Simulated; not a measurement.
Geometry relaxation, with input and output: Ge$_{4}$Si$_{4}$S (part 1 of 3)

Ge$_{4}$Si$_{4}$S (slab, 9 atoms in the cell), computed with DFT PBE+D3(BJ), scalar-relativistic, plane waves, PAW, PAW set soft_1, spin-polarised.

The input holds or restrains some coordinates. Forces given for the steps count only the free coordinates. Figures and captions count atoms from 1; the log counts them from 0 in places.

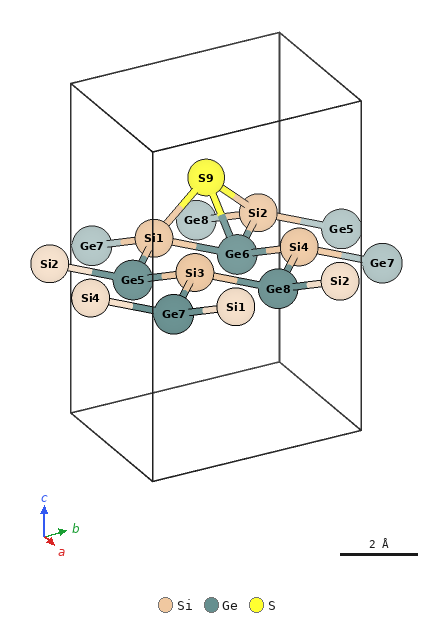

Figure 1. The input geometry (ball-and-stick view of the cell of the calculation, with the vacuum cut short, seen slightly off an axis; neighbours outside the cell are drawn fainter; atoms are numbered from 1 in the order of the input). An atom can appear more than once, as a periodic image.

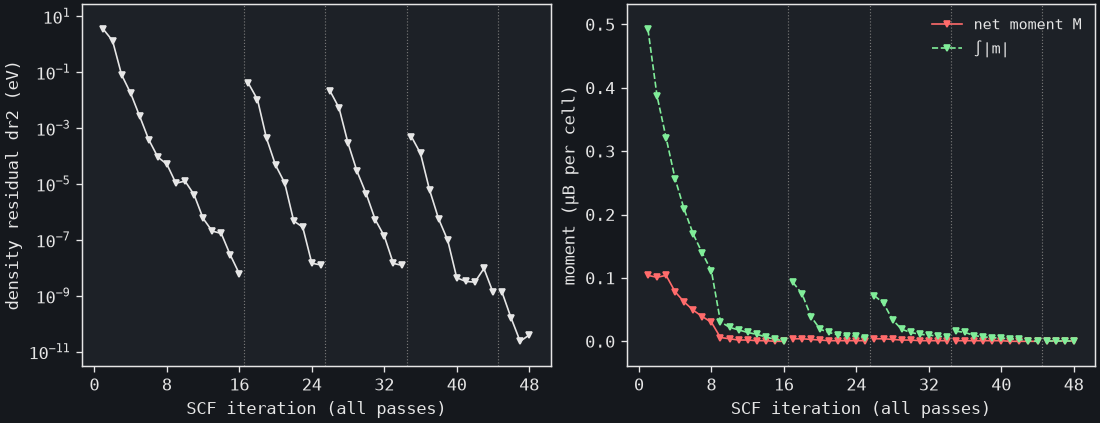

Figure 2. Convergence of the self-consistent field: density residual dr2 and magnetic moment against the SCF iteration. The dotted lines part the SCF passes of the relaxation: geometry steps, rejected trials and re-solves on a re-selected basis. The 5 passes take 4 to 16 iterations each, 48 in all. The net moment goes from 0.1 to 0.0 μB per cell, and ∫|m| falls to zero.

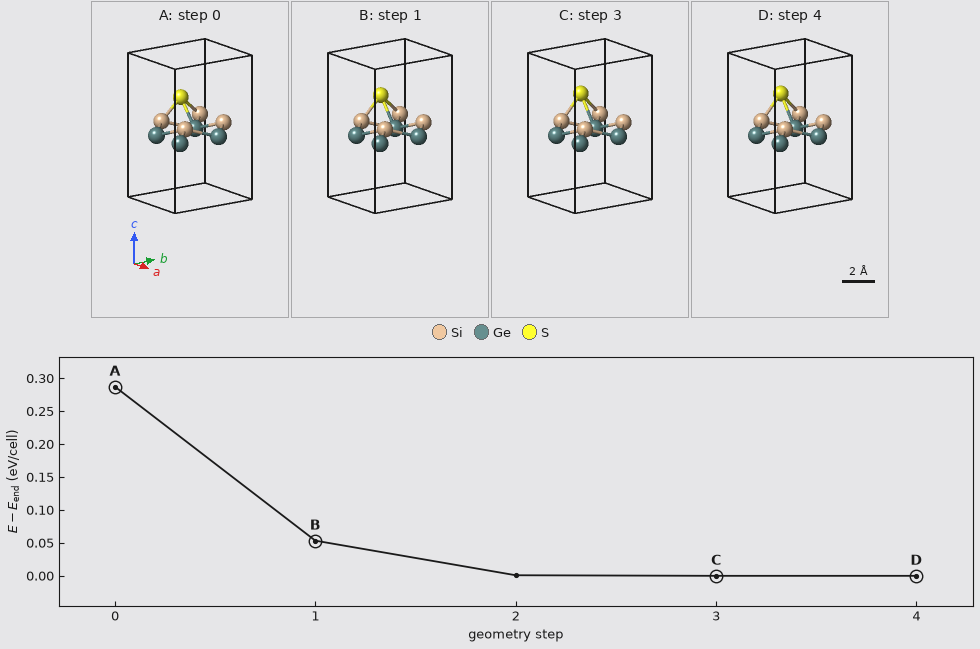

Figure 3. Frames of the restrained relaxation (ball-and-stick view of the cell of the calculation, with the vacuum cut short, seen slightly off an axis) above the curves, on which the letters mark them (the first geometry is step 0 here and step 1 in the log).

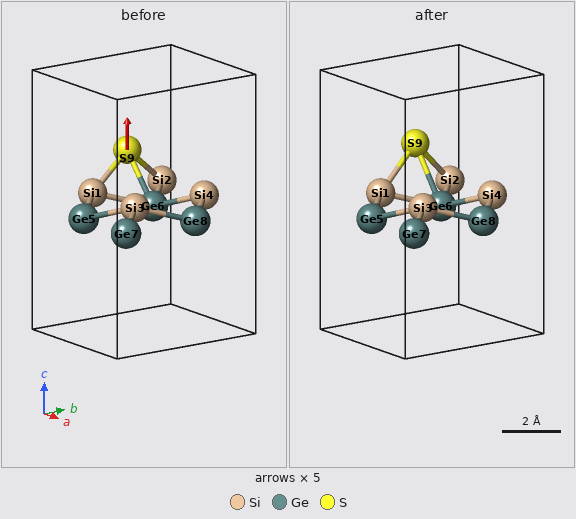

Figure 4. Before (left) and after (right) the restrained relaxation, at one scale (ball-and-stick view of the cell of the calculation, with the vacuum cut short, seen slightly off an axis). The red arrows give the displacements, magnified 5 times. S9 moves most: 0.23 Å. Si and Ge stay in place. The lattice vectors keep their values. Among the contacts that change: Ge6–S9 2.196 → 2.397 Å, Si1–S9 2.349 → 2.484 Å. Among the angles that change: Si1–S9–Si2 113.1° → 104.2°, Si1–S9–Ge6 61.8° → 57.2°, Ge6–Si2–S9 55.9° → 59.5°. The energy falls by 0.287 eV per cell of the calculation in 4 geometry steps. The largest force component goes from 2.7 to 0.0012 eV/Å. (Atoms are counted from 1 in the order of the input.)

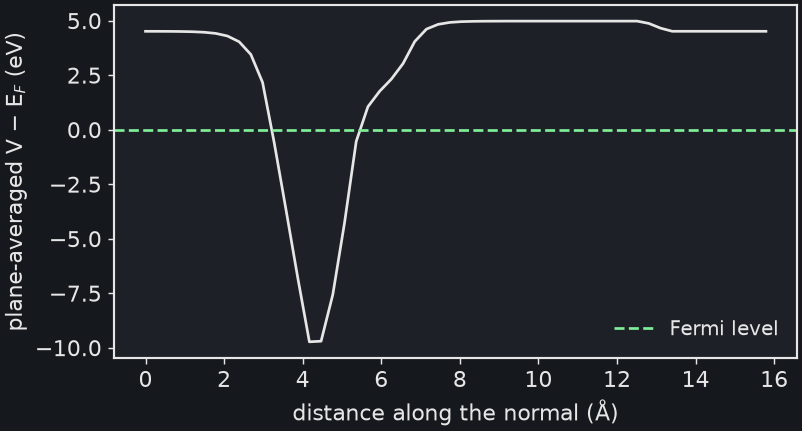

Figure 5. Plane average of the electrostatic potential energy of an electron across the cell, from the Fermi level. The vacuum level lies 4.99 eV above the Fermi level on the upper side and 4.52 eV on the lower.

The input and output of the run follow.

Input
```yaml
crystal:
  lattice:
    - [7.8413041267, -1.0e-10, 0.0]
    - [-3.9206520633, 6.7907685726, 0.0]
    - [0.0, 0.0, 16.0880087974]
  atoms:
    - { symbol: Si, position: [0.1666666667, 0.3333333333, 0.2851818926] }
    - { symbol: Si, position: [0.1666666667, 0.8333333333, 0.2851818926] }
    - { symbol: Si, position: [0.6666666667, 0.3333333333, 0.2851818926] }
    - { symbol: Si, position: [0.6666666667, 0.8333333333, 0.2851818926] }
    - { symbol: Ge, position: [0.3333333333, 0.1666666667, 0.2486323852] }
    - { symbol: Ge, position: [0.3333333333, 0.6666666667, 0.2486323852] }
    - { symbol: Ge, position: [0.8333333333, 0.1666666667, 0.2486323852] }
    - { symbol: Ge, position: [0.8333333333, 0.6666666667, 0.2486323852] }
    - { symbol: S, position: [0.1666666667, 0.5833333333, 0.3656069632], spin: 2.0 }
basis:
  ecutwfc: 420
kpoints:
  mp_grid: { grid: [6, 6, 1] }
hamiltonian:
  xc: pbe
  pseudopotentials: { kind: paw, paw: { folder: soft_1 } }
  dispersion: d3bj
scf:
  occupations: { method: gaussian, width: 0.1 }
output:
  forces: true
  eigenvalues: true
  populations: true
magnetization:
  spin_polarized: true
relax:
  adjacent_minimum: "off"
  f_tol: 0.025
  max_steps: 16
  constraints: [{ sites: [0, 1, 2, 3, 4, 5, 6, 7] }, { sites: [8], fix: xy }]
efield:
  axis: 3
  dipole_correction: true
  ramp_width: 0.04
```

Command:
```bash
dft run input.yaml --threads 2 --pin off --max-ram 6144MiB --backend cpu --events-out ev --progress --plain --runs-dir out
```

The program's output
```
Engine: dft, x86_64-unknown-linux-gnu
Pseudopotentials: kind: paw
Pseudopotential: Si, paw, valence charge 4, recommended cutoff 420 eV (normal), [file]
Pseudopotential: Ge, paw, valence charge 14, recommended cutoff 420 eV (normal), [file]
Pseudopotential: S, paw, valence charge 6, recommended cutoff 420 eV (normal), [file]
Functional definition: PBE
  parameter kappa = 0.804
  parameter beta = 0.06672455060314922
  exchange = pbe_x(kappa = kappa, mu = beta*pi^2/3)
  correlation = pbe_c(beta = beta)
Crystal: 9 atoms, lattice volume = 856.662 Å³
Basis set: ecut = 420 eV, 16715 PW (Γ), exchange–correlation on 108×108×216 points (8 copies of the dense FFT grid, shifted against one another)
Bands: 49, of which v1, the nominal top of the filled ones, is band 39 counted from 1 (38 counted from 0)
Symmetry: 2 space group operations
k-points: 13 of 36 (time reversal used)
Non-local potential: Si, projectors of the file, l = 0: 2, l = 1: 2, l = 2: 1
Non-local potential: Ge, projectors of the file, l = 0: 2, l = 1: 2, l = 2: 3, l = 3: 1
Non-local potential: S, projectors of the file, l = 0: 2, l = 1: 2, l = 2: 1
PAW form: soft (Blöchl's): semilocal exchange-correlation on the pseudo side does not see the compensation charge
PAW one-centre angular grid: Si, 110 points (default); XC on 64 Gauss nodes
PAW one-centre angular grid: Ge, 590 points (default); XC on 64 Gauss nodes
PAW one-centre angular grid: S, 110 points (default); XC on 64 Gauss nodes
Initial density: superposition of atomic densities (neutral atoms: chi_scale 0, normalization atom)
Starting moments: Σ|m| = 2 μB on 1 of 9 sites
Initial wavefunctions: pseudopotential atomic-orbital guess
Functional: x = pbe(κ = 0.804, μ = 0.2195149727645171), c = pbe(β = 0.06672455060314922)
SCF iter   1: F=—  HF=-20621.921493 eV  |F-HF|=—  |Δ(HF+E_count)|=         —  Δρ=1.36e-2 (↑1.11e-2 ↓1.36e-2)  dr2=3.40e0  dr2_m=5.68e-1  M=0.104 μB ∫|m|=0.492 μB  β_m=0.30  ethr=3.10e-3  p=0.000 e·Å  D=1.08e-6 V/Å  ΔV_dip=-0.00 eV  dr2_dipole=6.83e-3  V_vac-E_F(+/−)=5.90/5.90 eV  ⟨swp⟩=13.9  Hψ=7055  notcnv=0
efield: sawtooth ramp at fractional position 0.7871 (placed from the atoms, in the widest stretch of the axis that holds none; the zero of the levels goes with the place), width 0.0400; the density the first Hamiltonian is built on has a dipole p = 0.000 e·Å; the dipole correction subtracts the counter field D = 1.08e-6 V/Å, which shifts the + side's vacuum level by -0.00 eV against the − side's; the planar-averaged density in the ramp window peaks in size at 1.3e-6 e/Å³
preconditioner: auto → LDOS  [metal: Δε(μ)=0.012 eV  Ē_g=7.498 eV  σ=0.100 eV  W_gap=0.07  n_scr=92 (ndim 8)  ℏωp=7.6 eV  f_vac=0.664  D(μ)=1.76/eV (n_scr^D=2)]
spin=Collinear: LDOS preconditioning applied to the charge; magnetization (m = ρ↑ − ρ↓) channel mixes plain (no charge-response kernel on spin).
SCF iter   2: F=—  HF=-20621.629278 eV  |F-HF|=—  |Δ(HF+E_count)|=   2.92e-1  Δρ=9.49e-3 (↑7.84e-3 ↓9.49e-3)  dr2=1.35e0  dr2_m=3.14e-1  M=0.101 μB ∫|m|=0.387 μB  β_m=0.30  ethr=3.10e-3  p=-0.011 e·Å  D=-2.34e-3 V/Å  ΔV_dip=0.04 eV  dr2_dipole=3.34e-3  V_vac-E_F(+/−)=5.45/5.41 eV  ⟨swp⟩=2.1  Hψ=1670  notcnv=0  defer=76  κ⁻¹=1.0e0(r=1)
SCF iter   3: F=—  HF=-20621.504525 eV  |F-HF|=—  |Δ(HF+E_count)|=   1.25e-1  Δρ=4.98e-3 (↑4.98e-3 ↓4.86e-3)  dr2=8.15e-2  dr2_m=1.72e-1  M=0.104 μB ∫|m|=0.321 μB  β_m=0.30  ethr=1.73e-3  p=-0.045 e·Å  D=-9.58e-3 V/Å  ΔV_dip=0.15 eV  dr2_dipole=8.36e-4  V_vac-E_F(+/−)=4.81/4.65 eV  ⟨swp⟩=3.2  Hψ=2017  notcnv=0  defer=76  κ⁻¹=6.9e-3(r=2)
SCF iter   4: F=—  HF=-20621.592492 eV  |F-HF|=—  |Δ(HF+E_count)|=   8.80e-2  Δρ=3.65e-3 (↑3.54e-3 ↓3.65e-3)  dr2=1.78e-2  dr2_m=9.72e-2  M=0.078 μB ∫|m|=0.256 μB  β_m=0.30  ethr=1.04e-4  p=-0.075 e·Å  D=-1.59e-2 V/Å  ΔV_dip=0.26 eV  dr2_dipole=1.64e-5  V_vac-E_F(+/−)=4.90/4.65 eV  ⟨swp⟩=2.3  Hψ=2107  notcnv=0  defer=71  κ⁻¹=4.0e-3(r=3)
SCF iter   5: F=—  HF=-20621.643292 eV  |F-HF|=—  |Δ(HF+E_count)|=   5.08e-2  Δρ=2.68e-3 (↑2.68e-3 ↓2.65e-3)  dr2=2.66e-3  dr2_m=5.50e-2  M=0.062 μB ∫|m|=0.208 μB  β_m=0.30  ethr=2.29e-5  p=-0.082 e·Å  D=-1.73e-2 V/Å  ΔV_dip=0.28 eV  dr2_dipole=2.34e-7  V_vac-E_F(+/−)=4.85/4.57 eV  ⟨swp⟩=2.0  Hψ=1647  notcnv=0  defer=71  κ⁻¹=5.7e-4(r=4)
SCF iter   6: F=—  HF=-20621.673087 eV  |F-HF|=—  |Δ(HF+E_count)|=   2.98e-2  Δρ=2.01e-3 (↑2.00e-3 ↓2.01e-3)  dr2=3.87e-4  dr2_m=3.13e-2  M=0.049 μB ∫|m|=0.169 μB  β_m=0.30  ethr=3.41e-6  p=-0.083 e·Å  D=-1.76e-2 V/Å  ΔV_dip=0.28 eV  dr2_dipole=7.22e-6  V_vac-E_F(+/−)=4.84/4.56 eV  ⟨swp⟩=2.1  Hψ=1726  notcnv=0  defer=71  κ⁻¹=3.4e-5(r=5)
SCF iter   7: F=—  HF=-20621.689320 eV  |F-HF|=—  |Δ(HF+E_count)|=   1.62e-2  Δρ=1.51e-3 (↑1.51e-3 ↓1.51e-3)  dr2=9.26e-5  dr2_m=1.79e-2  M=0.039 μB ∫|m|=0.139 μB  β_m=0.35  ethr=4.96e-7  p=-0.085 e·Å  D=-1.80e-2 V/Å  ΔV_dip=0.29 eV  dr2_dipole=1.33e-7  V_vac-E_F(+/−)=4.84/4.55 eV  ⟨swp⟩=3.0  Hψ=1967  notcnv=0  defer=73
Mixer restart at iter 7: flushing history
spin-set hold released at iteration 7 (site moments contracting): the magnetisation degrees of freedom join the quasi-Newton model from the next iteration; the mixer history was flushed
SCF iter   8: F=—  HF=-20621.699656 eV  |F-HF|=—  |Δ(HF+E_count)|=   1.03e-2  Δρ=1.10e-3 (↑1.09e-3 ↓1.10e-3)  dr2=5.13e-5  dr2_m=9.34e-3  M=0.030 μB ∫|m|=0.111 μB  β_m=0.65  ethr=1.19e-7  p=-0.085 e·Å  D=-1.81e-2 V/Å  ΔV_dip=0.29 eV  dr2_dipole=6.02e-7  V_vac-E_F(+/−)=4.84/4.55 eV  ⟨swp⟩=3.0  Hψ=2387  notcnv=0  defer=73
density mixer auto → msr1: a metal under ldos (density of states about μ 0.49 of a free-electron gas's, 92 screened modes)
SCF iter   9: F=—  HF=-20621.710991 eV  |F-HF|=—  |Δ(HF+E_count)|=   1.13e-2  Δρ=6.65e-5 (↑6.65e-5 ↓6.24e-5)  dr2=1.07e-5  dr2_m=3.18e-5  M=0.006 μB ∫|m|=0.031 μB  β_m=0.82  ethr=2.00e-8  p=-0.087 e·Å  D=-1.83e-2 V/Å  ΔV_dip=0.29 eV  dr2_dipole=6.44e-7  V_vac-E_F(+/−)=4.84/4.55 eV  ⟨swp⟩=17.2  Hψ=9009  notcnv=0
SCF iter  10: F=—  HF=-20621.711084 eV  |F-HF|=—  |Δ(HF+E_count)|=   9.26e-5  Δρ=2.81e-5 (↑2.45e-5 ↓2.81e-5)  dr2=1.28e-5  dr2_m=4.63e-6  M=0.004 μB ∫|m|=0.022 μB  β_m=0.85  ethr=1.37e-8  p=-0.086 e·Å  D=-1.82e-2 V/Å  ΔV_dip=0.29 eV  dr2_dipole=1.23e-6  V_vac-E_F(+/−)=4.84/4.55 eV  ⟨swp⟩=9.4  Hψ=5704  notcnv=0
SCF iter  11: F=—  HF=-20621.711097 eV  |F-HF|=—  |Δ(HF+E_count)|=   1.39e-5  Δρ=1.35e-5 (↑1.35e-5 ↓1.33e-5)  dr2=4.20e-6  dr2_m=1.19e-6  M=0.002 μB ∫|m|=0.018 μB  β_m=0.82  ethr=1.37e-8  p=-0.087 e·Å  D=-1.83e-2 V/Å  ΔV_dip=0.30 eV  dr2_dipole=3.50e-7  V_vac-E_F(+/−)=4.84/4.55 eV  ⟨swp⟩=8.8  Hψ=5304  notcnv=0
SCF iter  12: F=—  HF=-20621.711101 eV  |F-HF|=—  |Δ(HF+E_count)|=   4.02e-6  Δρ=8.74e-6 (↑8.74e-6 ↓8.62e-6)  dr2=5.92e-7  dr2_m=5.42e-7  M=0.002 μB ∫|m|=0.014 μB  β_m=0.89  ethr=5.39e-9  p=-0.087 e·Å  D=-1.83e-2 V/Å  ΔV_dip=0.29 eV  dr2_dipole=3.84e-14  V_vac-E_F(+/−)=4.84/4.55 eV  ⟨swp⟩=6.7  Hψ=4628  notcnv=0
SCF iter  13: F=—  HF=-20621.711104 eV  |F-HF|=—  |Δ(HF+E_count)|=   2.40e-6  Δρ=6.33e-6 (↑6.33e-6 ↓6.28e-6)  dr2=2.08e-7  dr2_m=3.00e-7  M=0.001 μB ∫|m|=0.011 μB  β_m=0.95  ethr=7.59e-10  p=-0.087 e·Å  D=-1.83e-2 V/Å  ΔV_dip=0.29 eV  dr2_dipole=3.31e-9  V_vac-E_F(+/−)=4.84/4.55 eV  ⟨swp⟩=6.2  Hψ=3930  notcnv=0
SCF iter  14: F=—  HF=-20621.711106 eV  |F-HF|=—  |Δ(HF+E_count)|=   2.26e-6  Δρ=4.42e-6 (↑4.42e-6 ↓4.01e-6)  dr2=1.72e-7  dr2_m=1.24e-7  M=0.001 μB ∫|m|=0.007 μB  β_m=0.95  ethr=2.66e-10  p=-0.087 e·Å  D=-1.83e-2 V/Å  ΔV_dip=0.29 eV  dr2_dipole=4.31e-11  V_vac-E_F(+/−)=4.84/4.55 eV  ⟨swp⟩=6.1  Hψ=3922  notcnv=0
SCF iter  15: F=—  HF=-20621.711108 eV  |F-HF|=—  |Δ(HF+E_count)|=   1.39e-6  Δρ=2.02e-6 (↑1.81e-6 ↓2.02e-6)  dr2=2.91e-8  dr2_m=2.57e-8  M=0.000 μB ∫|m|=0.003 μB  β_m=0.96  ethr=2.20e-10  p=-0.087 e·Å  D=-1.83e-2 V/Å  ΔV_dip=0.29 eV  dr2_dipole=3.43e-10  V_vac-E_F(+/−)=4.84/4.55 eV  ⟨swp⟩=6.4  Hψ=4056  notcnv=0
SCF iter  16: F=-20621.711108 eV  HF=-20621.711108 eV  |F-HF|=6.60e-9  |Δ(HF+E_count)|=   2.90e-7  Δρ=7.31e-7 (↑7.31e-7 ↓6.80e-7)  dr2=6.18e-9  dr2_m=2.97e-9  M=-0.000 μB ∫|m|=0.001 μB  ethr=3.74e-11  p=-0.087 e·Å  D=-1.83e-2 V/Å  ΔV_dip=0.29 eV  dr2_dipole=7.89e-11  V_vac-E_F(+/−)=4.84/4.55 eV  ⟨swp⟩=4.9  Hψ=3566  notcnv=0
WARN: the starting moments were not kept: the SCF closed with an absolute magnetisation of 8.4e-4 μB, where they sum to 2 μB in size (1 site). That is at most 0.1 of that sum. Measured as dr2_m measures the in/out step, that magnetisation stands 2.5e-8 eV from none, at or under the dr2_threshold of 1.6e-5 eV: it is no larger than a step whose dr2_m would equal this threshold. The system may hold no moment; this SCF shows only that its start led to no more than that. To try another start: raise the starting moments (crystal.atoms[].spin, magnetization.per_species, magnetization.initial_magnetization, or on a non-collinear deck that types none of these the spinor_matrix: blocks that start its atoms; where the total moment is fixed, keep their sum and leave initial_magnetization as it is; typed ones take the place of any that the run laid by itself, positive ones on a crystal's lanthanoids without a Hubbard term where scf.initial_density.shell_occupations: [] is typed) or, if the notice of its spin-set hold's release reads "site moments contracting" or "site moments show no strong build", lengthen the hold (scf.mixing.spin_hold: { on: { confirm: 4 } }). Each may lead to a state that holds a moment. A second SCF, from the converged charge density, with the starting moments and any scf.initial_density.shell_occupations laid on it anew, would have followed, and was not run: the deck does not ask for one (magnetization.retry_lost_moments is false, the default). To let it run, set magnetization.retry_lost_moments: true and run the deck again, where that key's refused combinations let it; where memory then withholds it, that run's warning says so.
SCF 1 converged in 16 iterations: F = -20621.711108 eV  dr2 = 6.18e-9
  greatest PAW one-centre occupation: 0.998 electrons in one spin orbital (limit 2), on the Ge atom at site 5 (counted from 0), in its partial waves of l = 2
relax step   1: F+E_penalty+E_count = -20621.71110784 eV  Δ(F+E_penalty+E_count) = +0.000e0 eV  max|allowed force component| = 2.729e0 eV/Å  Δτ_max = 0.0000 Å  (16 SCF iters, dr2 threshold 1.56e-5 eV, accepted)
Initial density: handed on by an earlier stage of this run
Starting moments: Σ|m| = 2 μB on 1 of 9 sites; this step starts from the density that it was given
Initial wavefunctions: those handed on with the density
iter 1 solved again at ethr=5.33e-5 eV; its pass at ethr=3.10e-3 eV (dr2=4.15e-2 eV) is discarded
```

Time and hardware: a run of the PBE+D3(BJ) relaxation behind this (9 atoms in its input) took 95 s of wall time on 2 threads of AMD EPYC 9R45 (Zen 5), with a peak memory of 1.5 GiB. The host was shared, so the time is rough. The program was a development build.
